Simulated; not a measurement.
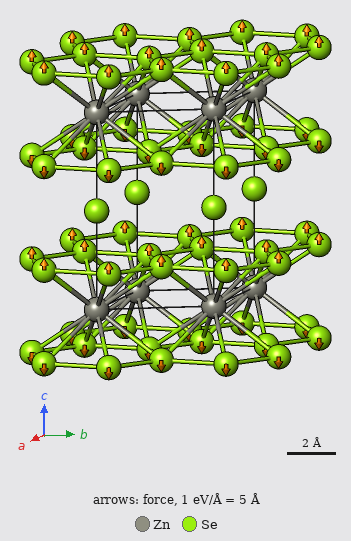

Starting geometry of solid ZnSe5 (a generated structure, set up in P6/mmm) (coarse preliminary run) with the computed forces as orange arrows. The picture is a ball-and-stick view of the cell of the calculation, seen slightly off an axis.

Method: DFT PBE, scalar-relativistic, plane waves, PAW.

The input:
```yaml
crystal:
  lattice:
    - [4.99565786, 0.0, 0.0]
    - [-2.49782893, 4.32636662, 0.0]
    - [0.0, 0.0, 8.38285075]
  atoms:
    - { symbol: Zn, position: [0.0, 0.0, 0.0] }
    - { symbol: Se, position: [0.33333333, 0.66666667, 0.76278302] }
    - { symbol: Se, position: [0.33333333, 0.66666667, 0.23721698] }
    - { symbol: Se, position: [0.66666667, 0.33333333, 0.23721698] }
    - { symbol: Se, position: [0.66666667, 0.33333333, 0.76278302] }
    - { symbol: Se, position: [0.0, 0.0, 0.5] }
basis:
  ecutwfc: 420
kpoints:
  mp_grid: { grid: [6, 6, 2] }
hamiltonian:
  xc: pbe
scf:
  occupations: { method: gaussian, width: 0.1 }
  lower_state_search: "off"
output:
  forces: true
  stress: true
  eigenvalues: true
relax:
  adjacent_minimum: "off"
  f_tol: 0.04
  max_steps: 70
  cell: { stress_tol: 0.4 }
```

Run as
```bash
dft run input.yaml --threads 1 --pin off --max-ram 2560MiB --backend cpu --events-out ev --progress --plain --runs-dir out
```

> What follows when this structure is relaxed?

It isn't relaxed: the largest force vector, on Se atoms, is 0.11 eV/Å. The atoms end up moving mostly along the starting forces (cosine between the two patterns 1.00). After 6 accepted moves (7 points after the start) the energy has fallen by 268 meV per atom. Largest force component: 0.11 eV/Å at the start, 0.029 eV/Å at the end. Pressure: −7.63 GPa at the start and −0.04 GPa at the end. The SCF was repeated once at an unchanged geometry on a basis and grid sized afresh for the cell, which shifted the energy by 0.6 meV per atom at most. The largest moves relative to the cell, 0.040 Å, are those of Se2, Se3, Se4 and Se5. Se5 goes along −c. Zn stays in place. Cell: a = b 4.996 → 4.660 Å (−6.7 %), c 8.383 → 6.845 Å (−18.3 %). Volume −29.0 %. Among the contacts that change: Zn1–Se6 4.191 → 3.422 Å, Se2–Se3 3.977 → 3.327 Å, Se2–Se6 3.629 → 3.214 Å, Zn1–Se2 3.503 → 3.163 Å. The space group stays P6/mmm (No. 191).

Limits of the set-up: the k-point mesh may be coarse for a cell with partly filled bands.

A run of the PBE cell relaxation behind this (6 atoms in its input) took 81 s on one thread of Arm Neoverse V1, with a peak memory of 0.5 GiB. The host was shared, so the time is rough. The program was a development build.
